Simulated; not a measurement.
**Scatterers in a linear Cu chain**

Aim: how strongly do single defects scatter electrons in this chain?

Program: an electronic-structure code. Level of theory: DFT LDA, plane waves, PAW; relaxation of a chain's period, in the first sound run; inputs show where later runs differ. Results are calculated unless marked as measured.

### Step 1. The structure

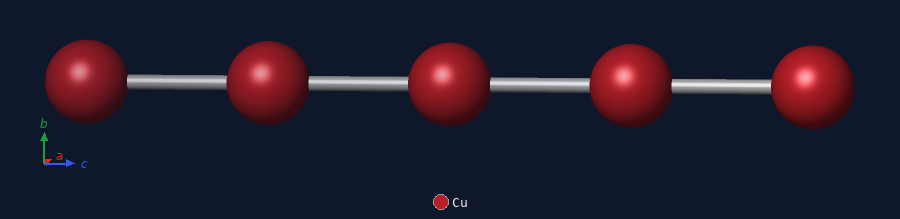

The starting structure, seen from the side, with the c axis across the page (copper red). 1×1×4 cells are drawn. Some periodic images of atoms are drawn too.

The cell holds 1 atom: 1 Cu. Cell: a = 7.500 Å, b = 7.500 Å, c = 2.455 Å, α = 90.0°, β = 90.0°, γ = 90.0°. Vacuum lies along a and b. The structure's axis is c.

### Step 2. The relaxed wire

Band widths follow the bond lengths, so the chain is relaxed first. The atoms and the third cell vector are free; the box across stays fixed as vacuum. Moments are seeded so that a magnetic state can form if it lies lower. A Fermi-Dirac smearing is set since the result may be a metal. The pressure printed is a third of the stress's trace over the whole box, vacuum included; only the stress along the axis is relaxed.

Input file input.yaml:

```yaml
crystal:
  lattice:
    - [7.5, 0.0, 0.0]
    - [0.0, 7.5, 0.0]
    - [0.0, 0.0, 2.4552]
  atoms:
    - { symbol: Cu, position: [0.5, 0.5, 0.0], spin: 0.5 }
magnetization:
  spin_polarized: true
kpoints:
  mp_grid: { grid: [1, 1, 33] }
scf:
  occupations: { method: fermi_dirac, width: 0.05 }
hamiltonian:
  xc: lda
relax:
  cell: { fix: [a, b, alpha, beta, gamma] }
  max_steps: 60
```

Started as:

```console
> dft run input.yaml --threads 4 --pin off --max-ram 8192MiB --backend cpu --events-out ev --progress --plain --runs-dir out
```

Numbers of over 12 decimals in the logs are rounded to 6 here.

Log:

```text
Engine: dft, x86_64-unknown-linux-gnu
Pseudopotentials: kind: paw
Pseudopotential: Cu, paw, valence charge 19, recommended cutoff 420 eV (normal), Cu.paw
Functional definition: SPW92
  exchange = slater_x
  correlation = pw_c
Crystal: 1 atoms, lattice volume = 138.105 Å³
Basis set: ecut = 420 eV, 2681 PW (Γ)
Bands: 14, of which v1, the nominal top of the filled ones, is band 10 counted from 1 (9 counted from 0)
Symmetry: 16 space group operations
Space group: P4/mmm (ITA 123), of the structure as read, at distance tolerance 5.2e-5 Å
Magnetic group: BNS 123.339 (UNI 999), of the structure as read, at distance tolerance 5.2e-5 Å
k-points: 17 of 33
Non-local potential: Cu, projectors of the file, l = 0: 3, l = 1: 2, l = 2: 3, l = 3: 1
PAW form: soft (Blöchl's): semilocal exchange-correlation on the pseudo side does not see the compensation charge
PAW frozen core: Cu, regenerated for the run's functional, and the local potential with it (the file was generated under x = pbe(κ = 0.804, μ = 0.219515), c = pbe(β = 0.066725))
PAW one-centre angular grid: Cu, 590 points (default); XC on 64 Gauss nodes
Initial density: superposition of atomic densities (neutral atoms: chi_scale 0, normalization atom)
Starting moments: Σ|m| = 0.5 μB on 1 of 1 site
Initial wavefunctions: pseudopotential atomic-orbital guess
Functional: x = slater, c = lda
SCF iter   1: F=—  HF=-6553.202377 eV  |F-HF|=—  |Δ(HF+E_count)|=         —  Δρ=3.08e-2 (↑3.08e-2 ↓2.16e-2)  dr2=2.26e0  dr2_m=4.34e-2  M=0.345 μB ∫|m|=0.356 μB  β_m=0.30  ethr=3.10e-3  ⟨swp⟩=4.9  Hψ=2693  notcnv=0
preconditioner: auto → LDOS  [metal: Δε(μ)=0.044 eV  Ē_g=6.045 eV  σ=0.050 eV  W_gap=0.22  n_scr=20 (ndim 8)  ℏωp=10.5 eV  f_vac=0.741  D(μ)=2.74/eV (n_scr^D=20)]
spin=Collinear: LDOS preconditioning applied to the charge; magnetization (m = ρ↑ − ρ↓) channel mixes plain (no charge-response kernel on spin).
SCF iter   2: F=—  HF=-6552.961695 eV  |F-HF|=—  |Δ(HF+E_count)|=   2.41e-1  Δρ=1.77e-2 (↑1.77e-2 ↓5.25e-3)  dr2=2.25e-1  dr2_m=1.46e-1  M=0.170 μB ∫|m|=0.194 μB  β_m=0.30  ethr=3.10e-3  ⟨swp⟩=2.0  Hψ=1063  notcnv=0  defer=6
SCF iter   3: F=—  HF=-6552.954043 eV  |F-HF|=—  |Δ(HF+E_count)|=   7.65e-3  Δρ=1.32e-2 (↑1.32e-2 ↓4.85e-3)  dr2=1.06e-1  dr2_m=9.56e-2  M=0.149 μB ∫|m|=0.168 μB  β_m=0.30  ethr=1.19e-3  ⟨swp⟩=1.0  Hψ=470  notcnv=0  defer=6
SCF iter   4: F=—  HF=-6552.951181 eV  |F-HF|=—  |Δ(HF+E_count)|=   2.86e-3  Δρ=8.58e-3 (↑8.40e-3 ↓8.58e-3)  dr2=8.01e-3  dr2_m=8.97e-2  M=0.108 μB ∫|m|=0.115 μB  β_m=0.30  ethr=5.56e-4  ⟨swp⟩=1.4  Hψ=505  notcnv=0  defer=6
SCF iter   5: F=—  HF=-6552.963326 eV  |F-HF|=—  |Δ(HF+E_count)|=   1.21e-2  Δρ=7.90e-3 (↑6.48e-3 ↓7.90e-3)  dr2=1.94e-3  dr2_m=6.53e-2  M=0.079 μB ∫|m|=0.087 μB  β_m=0.30  ethr=4.22e-5  ⟨swp⟩=2.4  Hψ=794  notcnv=0  defer=6
SCF iter   6: F=—  HF=-6552.966914 eV  |F-HF|=—  |Δ(HF+E_count)|=   3.59e-3  Δρ=6.33e-3 (↑4.85e-3 ↓6.33e-3)  dr2=2.16e-3  dr2_m=3.95e-2  M=0.067 μB ∫|m|=0.076 μB  β_m=0.30  ethr=1.02e-5  ⟨swp⟩=1.8  Hψ=504  notcnv=0  defer=6
SCF iter   7: F=—  HF=-6552.968888 eV  |F-HF|=—  |Δ(HF+E_count)|=   1.97e-3  Δρ=4.26e-3 (↑4.26e-3 ↓3.32e-3)  dr2=8.55e-4  dr2_m=1.82e-2  M=0.073 μB ∫|m|=0.078 μB  β_m=0.30  ethr=1.02e-5  ⟨swp⟩=2.1  Hψ=719  notcnv=0  defer=6
SCF iter   8: F=—  HF=-6552.969859 eV  |F-HF|=—  |Δ(HF+E_count)|=   9.71e-4  Δρ=3.60e-3 (↑3.06e-3 ↓3.60e-3)  dr2=2.81e-4  dr2_m=1.40e-2  M=0.058 μB ∫|m|=0.064 μB  β_m=0.30  ethr=4.50e-6  ⟨swp⟩=1.5  Hψ=585  notcnv=0  defer=6
SCF iter   9: F=—  HF=-6552.970587 eV  |F-HF|=—  |Δ(HF+E_count)|=   7.28e-4  Δρ=2.88e-3 (↑2.40e-3 ↓2.88e-3)  dr2=2.22e-4  dr2_m=8.79e-3  M=0.052 μB ∫|m|=0.057 μB  β_m=0.30  ethr=1.48e-6  ⟨swp⟩=1.6  Hψ=556  notcnv=0  defer=6
Mixer restart at iter 9: flushing history
spin-set hold released at iteration 9 (site moments contracting): the magnetisation degrees of freedom join the quasi-Newton model from the next iteration; the mixer history was flushed
SCF iter  10: F=—  HF=-6552.971044 eV  |F-HF|=—  |Δ(HF+E_count)|=   4.57e-4  Δρ=2.27e-3 (↑1.95e-3 ↓2.27e-3)  dr2=1.19e-4  dr2_m=5.63e-3  M=0.047 μB ∫|m|=0.052 μB  β_m=0.54  ethr=1.17e-6  ⟨swp⟩=1.6  Hψ=561  notcnv=0  defer=6
SCF iter  11: F=—  HF=-6552.971979 eV  |F-HF|=—  |Δ(HF+E_count)|=   9.35e-4  Δρ=1.02e-3 (↑4.55e-4 ↓1.02e-3)  dr2=2.90e-4  dr2_m=6.80e-4  M=0.022 μB ∫|m|=0.025 μB  β_m=0.53  ethr=6.28e-7  ⟨swp⟩=2.0  Hψ=710  notcnv=0  defer=6
SCF iter  12: F=—  HF=-6552.972051 eV  |F-HF|=—  |Δ(HF+E_count)|=   7.14e-5  Δρ=3.74e-4 (↑3.74e-4 ↓2.63e-4)  dr2=1.03e-5  dr2_m=1.27e-4  M=0.013 μB ∫|m|=0.015 μB  β_m=0.76  ethr=6.28e-7  ⟨swp⟩=2.2  Hψ=725  notcnv=0  defer=6
SCF iter  13: F=—  HF=-6552.972106 eV  |F-HF|=—  |Δ(HF+E_count)|=   5.51e-5  Δρ=1.92e-4 (↑1.92e-4 ↓6.26e-5)  dr2=1.50e-5  dr2_m=2.00e-5  M=0.006 μB ∫|m|=0.006 μB  β_m=0.88  ethr=5.42e-8  ⟨swp⟩=2.0  Hψ=725  notcnv=0  defer=6
SCF iter  14: F=—  HF=-6552.972119 eV  |F-HF|=—  |Δ(HF+E_count)|=   1.31e-5  Δρ=1.02e-4 (↑1.02e-4 ↓7.53e-5)  dr2=2.75e-5  dr2_m=2.36e-7  M=0.001 μB ∫|m|=0.001 μB  β_m=0.72  ethr=5.42e-8  ⟨swp⟩=2.1  Hψ=614  notcnv=0  defer=6
SCF iter  15: F=—  HF=-6552.972115 eV  |F-HF|=—  |Δ(HF+E_count)|=   3.75e-6  Δρ=1.95e-5 (↑1.95e-5 ↓1.04e-5)  dr2=1.16e-7  dr2_m=2.79e-7  M=0.001 μB ∫|m|=0.001 μB  β_m=0.81  ethr=5.42e-8  ⟨swp⟩=2.0  Hψ=644  notcnv=0  defer=6
SCF iter  16: F=—  HF=-6552.972115 eV  |F-HF|=—  |Δ(HF+E_count)|=   1.31e-7  Δρ=2.37e-6 (↑2.37e-6 ↓2.15e-6)  dr2=6.62e-10  dr2_m=6.34e-9  M=0.000 μB ∫|m|=0.000 μB  β_m=0.90  ethr=5.26e-10  ⟨swp⟩=3.5  Hψ=1324  notcnv=0
SCF iter  17: F=—  HF=-6552.972115 eV  |F-HF|=—  |Δ(HF+E_count)|=   3.86e-9  Δρ=3.34e-7 (↑3.34e-7 ↓5.68e-8)  dr2=1.28e-10  dr2_m=2.91e-11  M=-0.000 μB ∫|m|=0.000 μB  β_m=0.86  ethr=3.49e-12  ⟨swp⟩=3.0  Hψ=1125  notcnv=0
SCF iter  18: F=-6552.972115 eV  HF=-6552.972115 eV  |F-HF|=3.64e-12  |Δ(HF+E_count)|=  4.55e-12  Δρ=5.63e-8 (↑5.63e-8 ↓8.22e-9)  dr2=2.17e-12  dr2_m=1.24e-12  M=-0.000 μB ∫|m|=0.000 μB  ethr=1.00e-12  ⟨swp⟩=2.0  Hψ=881  notcnv=0
WARN: the starting moments were not kept: the SCF closed with an absolute magnetisation of 1.3e-6 μB, where they sum to 0.5 μB in size (1 site). That is at most 0.1 of that sum. Measured as dr2_m measures the in/out step, that magnetisation stands 4.0e-12 eV from none, at or under the dr2_threshold of 1.0e-7 eV: it is no larger than a step whose dr2_m would equal this threshold. The system may hold no moment; this SC [...]
SCF 1 converged in 18 iterations: F = -6552.972115 eV  dr2 = 2.17e-12
[...]
iter 10 did not close the SCF: its close was put off for a magnetic moment that had not settled (scf_convergence_deferred on its scf_iter line)
SCF iter  10: F=-6553.117302 eV  HF=-6553.117302 eV  |F-HF|=2.34e-9  |Δ(HF+E_count)|=   2.02e-8  Δρ=1.85e-6 (↑1.03e-6 ↓1.85e-6)  dr2=9.07e-9  dr2_m=4.48e-10  M=0.000 μB ∫|m|=0.000 μB  β_m=0.94  ethr=1.98e-10  ⟨swp⟩=3.9  Hψ=1365  notcnv=0
iter 11 did not close the SCF: its close was put off for a magnetic moment that had not settled (scf_convergence_deferred on its scf_iter line)
SCF iter  11: F=-6553.117302 eV  HF=-6553.117302 eV  |F-HF|=1.81e-10  |Δ(HF+E_count)|=   2.37e-9  Δρ=5.41e-7 (↑5.41e-7 ↓1.13e-7)  dr2=6.68e-10  dr2_m=7.73e-11  M=0.000 μB ∫|m|=0.000 μB  β_m=0.97  ethr=4.77e-11  ⟨swp⟩=2.1  Hψ=1504  notcnv=0
SCF iter  12: F=-6553.117302 eV  HF=-6553.117302 eV  |F-HF|=5.46e-12  |Δ(HF+E_count)|=  3.09e-11  Δρ=4.36e-8 (↑3.10e-8 ↓4.36e-8)  dr2=3.40e-12  dr2_m=9.94e-13  M=0.000 μB ∫|m|=0.000 μB  ethr=3.52e-12  ⟨swp⟩=1.7  Hψ=1350  notcnv=0
the starting moments were not kept: the SCF closed with an absolute magnetisation of 3.8e-6 μB, where they sum to 0.5 μB in size (1 site). That is at most 0.1 of that sum. Measured as dr2_m measures the in/out step, that magnetisation stands 3.0e-11 eV from none, at or under the dr2_threshold of 1.0e-7 eV: it is no larger than a step whose dr2_m would equal this threshold.
SCF 3 converged in 12 iterations: F = -6553.117302 eV  dr2 = 3.40e-12
relax step   3: F+E_penalty+E_count = -6553.11730215 eV  Δ(F+E_penalty+E_count) = -6.408e-2 eV  max|allowed force component| = 0.000e0 eV/Å  Δτ_max = 0.0000 Å  P = -0.270 GPa  Ω = 126.417 Å³  energy of the carried Pulay correction = +7.964e-4 eV  fix = [a, b, alpha, beta, gamma]  reactions: a -0.095, b -0.095 GPa  (12 SCF iters, dr2 threshold 1.00e-7 eV, accepted)
[...]
relax step   4: F+E_penalty+E_count = -6553.12031438 eV  Δ(F+E_penalty+E_count) = -3.012e-3 eV  max|allowed force component| = 0.000e0 eV/Å  Δτ_max = 0.0000 Å  P = +0.037 GPa  Ω = 123.848 Å³  energy of the carried Pulay correction = +9.781e-4 eV  fix = [a, b, alpha, beta, gamma]  reactions: a -0.094, b -0.094 GPa  (11 SCF iters, dr2 threshold 1.00e-7 eV, accepted)
[...]
relax step   5: F+E_penalty+E_count = -6553.12097951 eV  Δ(F+E_penalty+E_count) = -6.651e-4 eV  max|allowed force component| = 0.000e0 eV/Å  Δτ_max = 0.0000 Å  P = -0.058 GPa  Ω = 124.583 Å³  energy of the carried Pulay correction = +9.259e-4 eV  fix = [a, b, alpha, beta, gamma]  reactions: a -0.094, b -0.094 GPa  (10 SCF iters, dr2 threshold 1.00e-7 eV, accepted)
Initial wavefunctions: pseudopotential atomic-orbital guess (no wavefunctions were taken with the density)
iter 1 solved again at ethr=2.82e-7 eV; its pass at ethr=3.10e-3 eV (dr2=5.35e-5 eV) is discarded
SCF iter   1: F=—  HF=-6553.120207 eV  |F-HF|=—  |Δ(HF+E_count)|=         —  Δρ=4.65e-5 (↑4.65e-5 ↓4.65e-5)  dr2=1.30e-6  dr2_m=4.01e-12  M=0.000 μB ∫|m|=0.000 μB  β_m=0.30  ethr=2.82e-7  ⟨swp⟩=3.1  Hψ=3946  notcnv=0
preconditioner: auto → LDOS  [metal: Δε(μ)=0.109 eV  Ē_g=7.430 eV  σ=0.050 eV  W_gap=0.49  n_scr=20 (ndim 8)  ℏωp=11.0 eV  f_vac=0.757  D(μ)=1.75/eV (n_scr^D=8)]
spin=Collinear: LDOS preconditioning applied to the charge; magnetization (m = ρ↑ − ρ↓) channel mixes plain (no charge-response kernel on spin).
SCF iter   2: F=—  HF=-6553.120210 eV  |F-HF|=—  |Δ(HF+E_count)|=   3.13e-6  Δρ=4.37e-5 (↑4.37e-5 ↓4.37e-5)  dr2=4.72e-6  dr2_m=3.84e-12  M=0.000 μB ∫|m|=0.000 μB  β_m=0.30  ethr=6.86e-9  ⟨swp⟩=2.2  Hψ=732  notcnv=0
SCF iter   3: F=—  HF=-6553.120210 eV  |F-HF|=—  |Δ(HF+E_count)|=   5.07e-8  Δρ=2.94e-5 (↑2.94e-5 ↓2.94e-5)  dr2=2.08e-6  dr2_m=3.44e-12  M=0.000 μB ∫|m|=0.000 μB  β_m=0.63  ethr=6.86e-9  ⟨swp⟩=1.0  Hψ=476  notcnv=0
SCF iter   4: F=—  HF=-6553.120210 eV  |F-HF|=—  |Δ(HF+E_count)|=   1.08e-8  Δρ=9.04e-6 (↑9.04e-6 ↓8.95e-6)  dr2=3.52e-7  dr2_m=2.44e-12  M=0.000 μB ∫|m|=0.000 μB  β_m=0.61  ethr=6.86e-9  ⟨swp⟩=1.0  Hψ=476  notcnv=0
SCF iter   5: F=—  HF=-6553.120210 eV  |F-HF|=—  |Δ(HF+E_count)|=   1.87e-8  Δρ=9.80e-7 (↑9.26e-7 ↓9.80e-7)  dr2=1.36e-9  dr2_m=1.89e-12  M=0.000 μB ∫|m|=0.000 μB  β_m=0.77  ethr=1.85e-9  ⟨swp⟩=1.9  Hψ=594  notcnv=0
SCF iter   6: F=—  HF=-6553.120210 eV  |F-HF|=—  |Δ(HF+E_count)|=   1.27e-9  Δρ=4.28e-7 (↑3.64e-7 ↓4.28e-7)  dr2=4.18e-10  dr2_m=1.38e-12  M=0.000 μB ∫|m|=0.000 μB  β_m=0.80  ethr=7.13e-12  ⟨swp⟩=1.3  Hψ=496  notcnv=0
SCF iter   7: F=-6553.120210 eV  HF=-6553.120210 eV  |F-HF|=0.00e0  |Δ(HF+E_count)|=  1.27e-11  Δρ=3.84e-8 (↑2.36e-8 ↓3.84e-8)  dr2=3.91e-13  dr2_m=1.00e-12  M=0.000 μB ∫|m|=0.000 μB  ethr=1.00e-12  ⟨swp⟩=3.7  Hψ=1922  notcnv=0
the starting moments were not kept: the SCF closed with an absolute magnetisation of 3.2e-6 μB, where they sum to 0.5 μB in size (1 site). That is at most 0.1 of that sum.
SCF 6 converged in 7 iterations: F = -6553.120210 eV  dr2 = 3.91e-13
relax step   6: F+E_penalty+E_count = -6553.12020995 eV  Δ(F+E_penalty+E_count) = +7.696e-4 eV  max|allowed force component| = 0.000e0 eV/Å  Δτ_max = 0.0000 Å  P = -0.059 GPa  Ω = 124.583 Å³  fix = [a, b, alpha, beta, gamma]  reactions: a -0.094, b -0.094 GPa  stress off target by 1.00e-2 GPa on what of the cell is left free  SCF on the basis re-selected at this cell (its energy is not comparable with the rows above)  (7 SCF iters)
basis re-selected at this cell: Δ(F+E_penalty+E_count) = +7.696e-4 eV, ΔP = -0.002 GPa vs the last step (what re-selecting the basis moved, of the pressure what is left beyond the Pulay correction that the steps carried, after the strain that the cell walked since its last selection, with what the two solves' SCF thresholds leave and, on support functions, any second-order correction that the steps lacked; it is no measure of the basis error at this ecutwfc). The dense FFT grid was sized anew with the basis: this SCF ran on 54×54×15 points, the steps before it on 54×54×18, so part of this shift can come from that change (see relax.cell in the input reference). [rest of the remark cut]
SCF converged after 7 iterations
Magnetization: 0.0000 μB (9.5000 up, 9.5000 down)
Absolute magnetization: 0.0000 μB (∫|ρ↑−ρ↓|, with the PAW one-centre terms)
Spin contamination: 0.0000 ħ² per cell (⟨S²⟩ above its minimum at these occupations)
Per-site moments (μB) at R_I (Å): [(3.121723733460517e-6, 0.913608)]
Free energy (F): -6553.120210 eV
Harris-Foulkes:  -6553.120210 eV  (|F-HF|=0.00e0)
Internal energy: -6553.104964 eV  (E = F + TS)
E sigma→0 (E₀):  -6553.112587 eV
Entropy (-TS):   -0.015246 eV (-15.246 meV/atom)
Fermi energy:    -3.521204 eV
--- Per-component energies (eV) ---
  E_band       = -705.478444
  E_kinetic    = 300.915330
  E_local      = -9340.917300  (includes V_loc(G=0)·N_el)
  E_nonlocal   = 404.658079
  E_hartree    = 4254.930970
  E_xc         = -85.209408
  E_vxc        = -110.466162  (∫ρ·V_xc dr)
  E_paw        = -1602.732613  (= ΣΔE_a)
  E_vpaw       = -469.530508  (= ΣTr[D̂ρ^β])
  E_aug_tail   = 0.000220  (compensation charges beyond the density's cutoff)
  E_ewald      = -485.199902
  E_core_change = 0.449660  (= ΣΔE_core)
  E_smearing   = -0.015246  (= −TS)
  E_closure    = -0.000000  (closes the sum)
  Σ components = -6553.120210   (vs F -6553.120210, Δ=0.00e0)
--- Forces (eV/Å), atoms counted from 1 ---
  atom   1  Cu     0.00000000     0.00000000     0.00000000
  max |Σ_I F_I| component: 1.26e-28 eV/Å
--- Stress (GPa, compression-positive) ---
       -0.093863       0.000000       0.000000
        0.000000      -0.093863       0.000000
        0.000000       0.000000       0.010005
  P = ⅓ Tr σ = -0.0592 GPa (-0.592 kbar)
--- Relaxed structure (5 steps of the walk, 5 accepted, 1 SCFs on fresh bases) ---
  F+E_penalty+E_count = -6553.12020995 eV   max|allowed force component| = 0.000e0 eV/Å   (the final SCF, on the basis selected at the relaxed cell)
  cell:  # Å, volume = 124.5830 Å³
    - [7.5, 0.0, 0.0]
    - [0.0, 7.5, 0.0]
    - [0.0, 0.0, 2.214808]
  atoms:
    - { symbol: Cu, position: [0.5, 0.5, 0.0] }
```

Run time: 5.2 s. Hardware: 4 threads of Intel Xeon 6975P-C (Granite Rapids), shared host; peak memory 0.39 GiB; 16 s of CPU time.

Step by step:

| step | energy less that of the first step (eV) | largest force component (eV/Å) | pressure (GPa) | volume (Å³) |
| --- | --- | --- | --- | --- |
| 1 | 0.0000 | 0.0000 | -1.04 | 138.10 |
| 2 | -0.0811 | 0.0000 | -0.81 | 133.15 |
| 3 | -0.1452 | 0.0000 | -0.27 | 126.42 |
| 4 | -0.1482 | 0.0000 | 0.04 | 123.85 |
| 5 | -0.1489 | 0.0000 | -0.06 | 124.58 |
| 6* | -0.1481 | 0.0000 | -0.06 | 124.58 |

Relaxation steps marked * repeat the geometry before them on a plane-wave basis chosen anew for their cell, so energy and pressure can jump there.

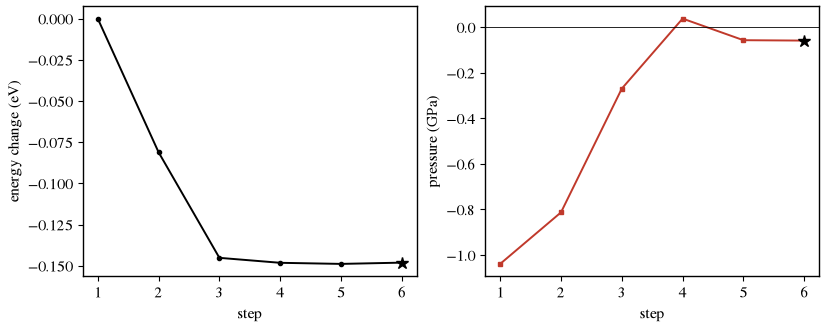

Energy and pressure along the relaxation. Stars mark steps on a basis chosen anew.

| cell as run | before | after | change |
| --- | --- | --- | --- |
| c (Å) | 2.455 | 2.215 | -9.8 % |

Final coordinates:

```xyz
1
Lattice="7.5000 0.0000 0.0000 0.0000 7.5000 0.0000 0.0000 0.0000 2.2148" Properties=species:S:1:pos:R:3
Cu    3.7500    3.7500    0.0000
```

Numbers from this step:

| Property | Result |
| --- | --- |
| energy at zero smearing | -6553.1126 eV |
| cell length along the wire | 2.215 Å |

The cell's length comes to 2.215 Å with no moment.

(Continued in part 2 of 6.)

[Logs are printed without paths, hosts, clocks, repeated set-up lines and the standing remarks that a program may print on its own settings, such as how far it seeks lower states.]

[Hosts, paths, dates, database ids (printed as entryN), source tags and the programs' standing remarks are cut or masked in the printed files.]
